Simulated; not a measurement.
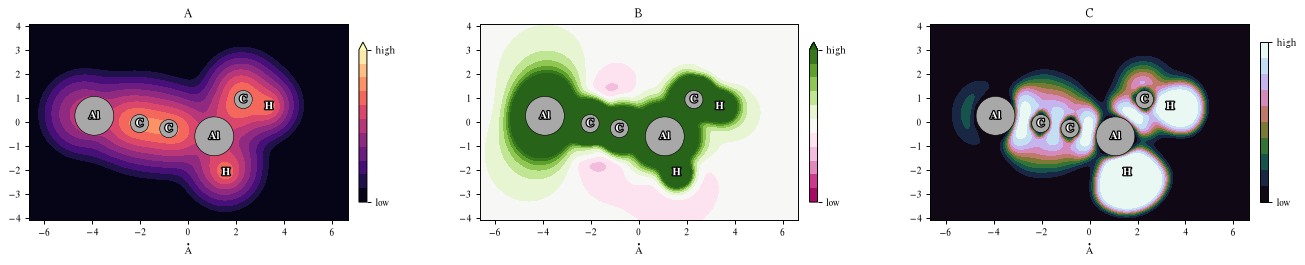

C3H6Al2: 3 fields on the plane of atoms C1, Al4 and C2, with unlabelled colour scales. Grey discs cover the atomic cores.

Geometry: B3LYP-D3(BJ)/def2-SVP.

The calculation used isolated molecule in a Gaussian basis; Kohn-Sham density functional theory, functional PBE0.

Which field does each panel show? The fields are: electron density, electron localisation function and electrostatic potential.

Panel A: electron density. Panel B: electrostatic potential (strongly positive close to the atoms, with negative regions outside electron-rich atoms). Panel C: electron localisation function. From the grid: C–C (1.24 Å): the density is about 2.9 e/Å³ at the midpoint; the ELF peaks at about 0.90 between the atoms: a short, multiple covalent bond. C–Al (1.91 Å): ρ is about 0.73 e/Å³ halfway; the ELF peaks at about 0.95 in the valence shell of C, 0.7 Å from its nucleus, and is about 0.80 at the midpoint.

Time and hardware: the run behind this (11 atoms in its input) took 11 s of wall time on 2 threads of Arm Neoverse V2. The host was shared, so the time is rough. The program was a development build.
